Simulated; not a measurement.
**Geometry relaxation of CuHO**

CuHO, SMILES [Cu]O, computed with r2SCAN/def2-SVP, RKS.

The geometry comes from this level: PBE0-D4/def2-TZVP.

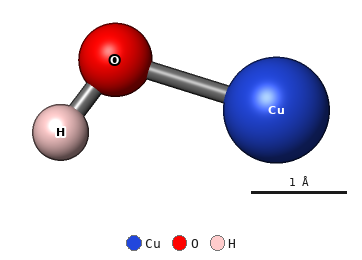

Figure 1. The starting structure (ball-and-stick view, seen at a tilt). Sticks mark near contacts.

## The input
```yaml
crystal:
  periodic: [false, false, false]
  atoms:
    - {symbol: Cu, position_ang: [-1.152790, 0.285260, -0.596950]}
    - {symbol: O, position_ang: [0.412870, 0.307820, 0.260030]}
    - {symbol: H, position_ang: [0.739920, -0.593080, 0.336920]}
basis:
  gaussian:
    orbitals: def2-SVP
hamiltonian:
  xc: {name: r2SCAN}
relax: {}
```

Run on 1 thread of Intel Xeon @ 2.90GHz (Ice Lake), 32 GiB of memory available, shared host.

Command:
```bash
dft run job.yaml --threads 1 --pin off --max-ram 3480MiB --events-out events.jsonl --progress --plain --runs-dir runs
```

## What the program printed
```
The last accepted step is kept in runs//last_step.txt (removed where the run ends without a failure and the disk answers)
Functional definition: r2SCAN
  name "r2SCAN"
  parameter k0 = 0.174
  parameter k1 = 0.065
  parameter a1 = 4.9479
  exchange = r2scan_x(k0 = k0, k1 = k1, a1 = a1)
  correlation = r2scan_c
585 factors; their error is unknown
mean field evaluation 1: about -46684.5985 eV, gradient 7.1e1 eV
mean field evaluation 2: about -46587.1420 eV, gradient 2.2e2 eV
mean field evaluation 4: about -46693.4134 eV, gradient 1.1e1 eV
mean field evaluation 8: about -46693.7303 eV, gradient 2.4e-2 eV
mean field evaluation 16: about -46693.7072 eV, gradient 2.4e-5 eV
mean field -46693.70722389 eV, -1715.9620903466 hartree, gradient 2.4e-5 eV, S^2 0.000000; 0 other end points of the search recorded, 0 dependent functions left out
the calculation of the forces begins
reference -46693.70724263 eV, -1715.9620910353 hartree; 19, 19 occupied and 31, 31 virtual orbitals, 585 factors
relax step   1: F+E_penalty+E_count = -46693.70722389 eV  Δ(F+E_penalty+E_count) = +0.000e0 eV  max|allowed force component| = 5.311e-1 eV/Å  Δτ_max = 0.0000 Å  (28 SCF iters, accepted)
these checks for a lower state are left out or cut short: starts, cluster_reference, orbital_swaps, neighbouring_geometries, increment
585 factors; their error is unknown
mean field -46693.71557346 eV, -1715.9623971874 hartree, gradient 2.5e-5 eV, S^2 0.000000; 0 other end points of the search recorded, 0 dependent functions left out
the calculation of the forces begins
reference -46693.71559220 eV, -1715.9623978763 hartree; 19, 19 occupied and 31, 31 virtual orbitals, 585 factors
relax step   2: F+E_penalty+E_count = -46693.71557346 eV  Δ(F+E_penalty+E_count) = -8.350e-3 eV  max|allowed force component| = 2.885e-1 eV/Å  Δτ_max = 0.0116 Å  (30 SCF iters, accepted)
these checks for a lower state are left out or cut short: starts, cluster_reference, orbital_swaps, neighbouring_geometries, increment
585 factors; their error is unknown
mean field evaluation 32: about -46693.7192 eV, gradient 6.2e-6 eV
mean field -46693.71919570 eV, -1715.9625303024 hartree, gradient 6.2e-6 eV, S^2 0.000000; 0 other end points of the search recorded, 0 dependent functions left out
the calculation of the forces begins
reference -46693.71921445 eV, -1715.9625309915 hartree; 19, 19 occupied and 31, 31 virtual orbitals, 585 factors
relax step   3: F+E_penalty+E_count = -46693.71919570 eV  Δ(F+E_penalty+E_count) = -3.622e-3 eV  max|allowed force component| = 3.443e-2 eV/Å  Δτ_max = 0.0177 Å  (31 SCF iters, accepted)
these checks for a lower state are left out or cut short: starts, cluster_reference, orbital_swaps, neighbouring_geometries, increment
585 factors; their error is unknown
mean field -46693.71926194 eV, -1715.9625327366 hartree, gradient 2.7e-5 eV, S^2 0.000000; 0 other end points of the search recorded, 0 dependent functions left out
the calculation of the forces begins
reference -46693.71928073 eV, -1715.9625334273 hartree; 19, 19 occupied and 31, 31 virtual orbitals, 585 factors
relax step   4: F+E_penalty+E_count = -46693.71926194 eV  Δ(F+E_penalty+E_count) = -6.624e-5 eV  max|allowed force component| = 4.620e-3 eV/Å  Δτ_max = 0.0026 Å  (32 SCF iters, accepted)
```

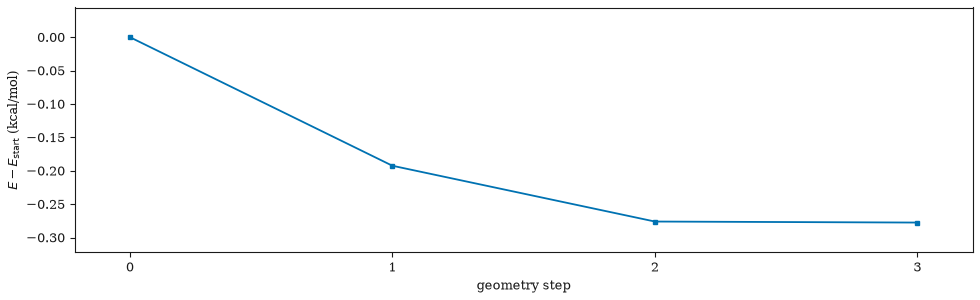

Figure 2. Progress of the relaxation, step by step (the first geometry is step 0 here and step 1 in the log).

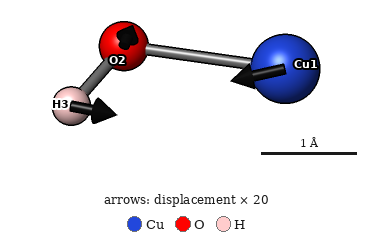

Figure 3. The starting structure with the displacements as black arrows, magnified 20 times (ball-and-stick view, seen at a tilt). The two geometries are laid on each other by the best rigid fit. The energy falls by 0.28 kcal/mol in 3 geometry steps. The largest force component goes from 0.53 to 0.0046 eV/Å. The atom that moves furthest after the best rigid fit is Cu1 (0.030 Å). Largest moves by element: Cu 0.030 Å, H 0.026 Å, O 0.015 Å. Among the contacts that change: Cu1–O2 1.785 → 1.758 Å, O2–H3 0.962 → 0.970 Å. Among the angles that change: Cu1–O2–H3 109.0° → 106.3°. (Atoms are counted from 1 in the order of the input.)

```
585 factors; their error is unknown
mean field -46693.71926194 eV, -1715.9625327366 hartree, gradient 3.0e-5 eV, S^2 0.000000; 1 other end points of the search recorded, 0 dependent functions left out
the calculation of the forces begins
reference -46693.71928073 eV, -1715.9625334273 hartree; 19, 19 occupied and 31, 31 virtual orbitals, 585 factors
Total energy: -46693.71928073 eV, -1715.9625334273 hartree
Atom 0 at    -1.128633     0.272040    -0.585258 Å, force    -0.002625     0.001121    -0.001306 eV/Å
Atom 1 at     0.411536     0.323087     0.261024 Å, force    -0.000939     0.003499    -0.000118 eV/Å
Atom 2 at     0.717097    -0.595126     0.324234 Å, force     0.003564    -0.004620     0.001424 eV/Å
Dipole moment:    -0.602690    -0.248619    -0.356946 e Å
```

## Trajectory as extended XYZ (Å, eV, eV/Å), 4 frames, from step=1 to step=4
```
3
Properties=species:S:1:pos:R:3:forces:R:3 step=1 energy=-46693.70722
Cu   -1.1528    0.2853   -0.5969    0.5002  -0.0574   0.2665
O     0.4129    0.3078    0.2600   -0.5311   0.4514  -0.2389
H     0.7399   -0.5931    0.3369    0.0308  -0.3940  -0.0276
3
Properties=species:S:1:pos:R:3:forces:R:3 step=2 energy=-46693.71557
Cu   -1.1433    0.2805   -0.5923    0.2885  -0.0360   0.1534
O     0.4111    0.3144    0.2598   -0.2584   0.1556  -0.1235
H     0.7322   -0.5950    0.3325   -0.0301  -0.1196  -0.0299
3
Properties=species:S:1:pos:R:3:forces:R:3 step=3 energy=-46693.71920
Cu   -1.1288    0.2733   -0.5852   -0.0331  -0.0058  -0.0187
O     0.4098    0.3216    0.2599    0.0344   0.0253   0.0216
H     0.7191   -0.5948    0.3253   -0.0013  -0.0196  -0.0029
3
Properties=species:S:1:pos:R:3:forces:R:3 step=4 energy=-46693.71926
Cu   -1.1286    0.2720   -0.5853   -0.0026   0.0011  -0.0013
O     0.4115    0.3231    0.2610   -0.0009   0.0035  -0.0001
H     0.7171   -0.5951    0.3242    0.0036  -0.0046   0.0014
```

## Key numbers

- outcome: converged
- total energy: −1715.962533 hartree
- basis functions: 50
- largest force: 0.006 eV/Å
- SCF solution under orbital rotations: stable
- dipole moment: 3.57 D
- wall time: 7.5 s
- peak memory: 0.14 GiB
